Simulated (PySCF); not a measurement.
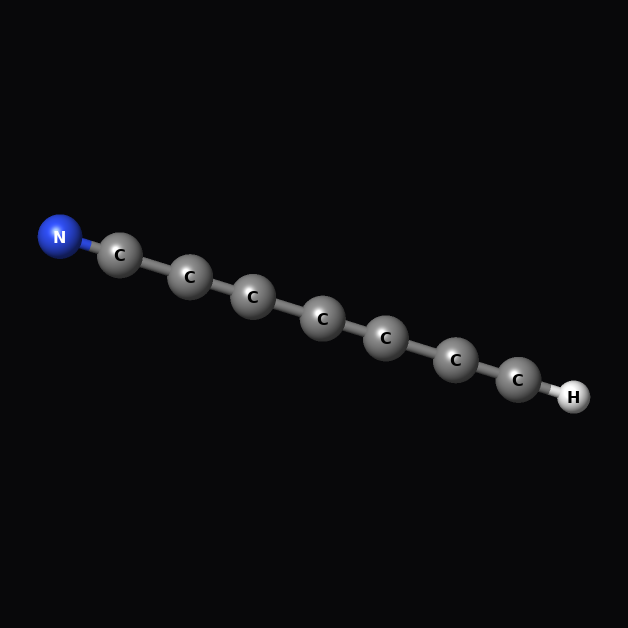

The geometry was computed by an optimisation with PBE0-D3(BJ)/def2-SVP. No frequency run is at hand to confirm it as a minimum.

Which formula does it have?

Answer. C₇HN, 9 atoms: 7 carbon, 1 hydrogen and 1 nitrogen.

How many sets of symmetry-equivalent atoms are there?

Answer. 9: 1 C, 1 C, 1 C, 1 C, 1 C, 1 C, 1 C, 1 N, 1 H.

Give the symmetry (Schoenflies symbol).

Answer. C∞v.

Describe its rings.

Answer. It has no ring.

What is its SMILES?

Answer. C#CC#CC#CC#N

More results for the same structure follow; atom numbers are the same in all pictures, views and colours differ.

## Electronic properties

No frequency run is at hand to confirm it as a minimum. Level of theory: CAM-B3LYP/def2-SVPD in methanol (IEF-PCM) (PySCF 2.14.0). Excitations: vertical, linear response.

Give the mean static polarisability at this level.

Answer. 166.8 bohr³.

Give the HOMO energy (Kohn–Sham orbital) at this level.

Answer. −8.84 eV.

Estimate the HOMO–LUMO gap.

Answer. 6.98 eV.

Give the lowest vertical singlet excitation at this level.

Answer. 3.30 eV.

## NMR shielding

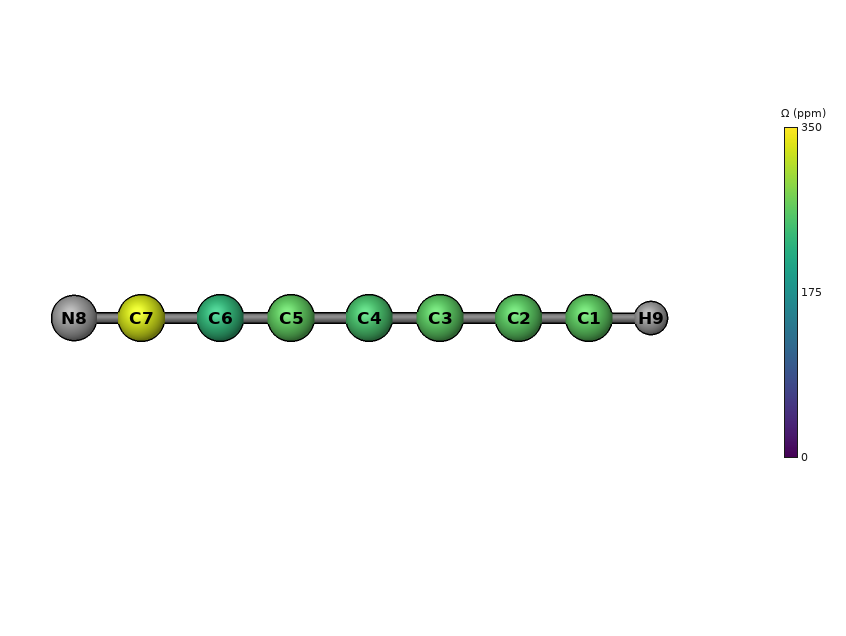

The C atoms are coloured by the span of their shielding tensor. No frequency run is at hand to confirm it as a minimum. Properties computed with GIAO PBE0/pcSseg-1 NMR shielding, non-relativistic, IEF-PCM methanol (PySCF 2.14.0). Principal shieldings σ11 ≤ σ22 ≤ σ33, span Ω = σ33 − σ11, skew κ = 3(σiso − σ22)/Ω.

Which C atom has the most anisotropic shielding?

Answer. C7, with a span of 326 ppm.

Give the shielding tensors of the C atoms.

| atom | σ11 | σ22 | σ33 | σiso | Ω | κ |
| --- | --- | --- | --- | --- | --- | --- |
| C1 | 16.8 | 16.8 | 279.8 | 104.5 | 262.9 | 1.00 |
| C2 | 26.4 | 26.4 | 287.9 | 113.5 | 261.5 | 1.00 |
| C3 | 26.5 | 26.5 | 288.1 | 113.7 | 261.6 | 1.00 |
| C4 | 39.3 | 39.3 | 289.1 | 122.5 | 249.8 | 1.00 |
| C5 | 23.0 | 23.0 | 288.3 | 111.5 | 265.2 | 1.00 |
| C6 | 56.3 | 56.3 | 288.3 | 133.7 | 232.0 | 1.00 |
| C7 | −38.5 | −38.5 | 287.3 | 70.1 | 325.8 | 1.00 |

Shieldings and span in ppm.

## Quadrupole coupling

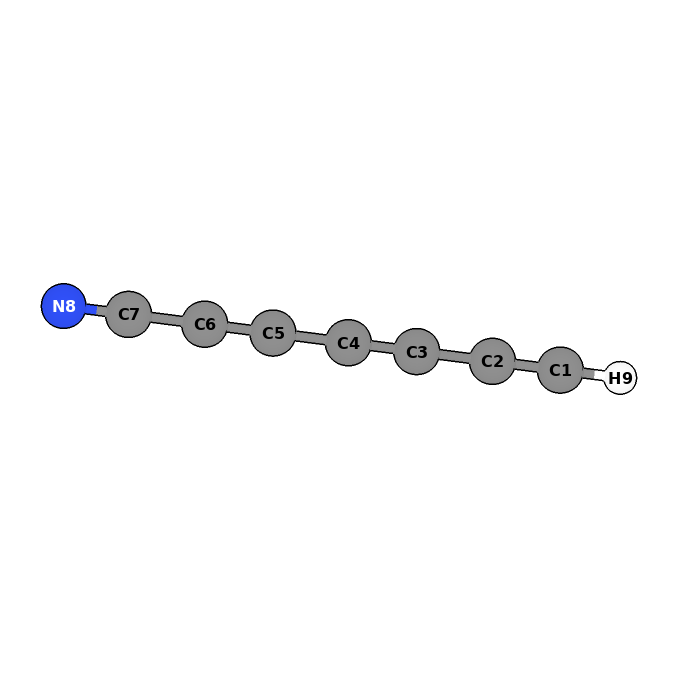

No frequency run is at hand to confirm it as a minimum. Electric field gradients from the ground-state density, PBE0/pcSseg-1 in chloroform (IEF-PCM) (PySCF 2.14.0), non-relativistic apart from any core potentials.

Give the largest field-gradient component, the quadrupole coupling constant and the asymmetry for 14N at N8 (Q = 20.44 mb), 2H at H9 (Q = 2.86 mb).

| atom | V_zz (a.u.) | e²qQ/h (MHz) | η |
| --- | --- | --- | --- |
| N8 | −0.899 | −4.32 | 0.00 |
| H9 | 0.330 | 0.222 | 0.00 |

Wall time of the runs with 9 atoms in the input: PBE0/pcSseg-1 NMR shielding (2 runs), 17 to 21 s each; PBE0-D3(BJ)/def2-SVP geometry optimisation, 25 s; TDDFT CAM-B3LYP/def2-SVPD, 35 s. They ran on one thread (processor not recorded). Each time covers all that its run computed.
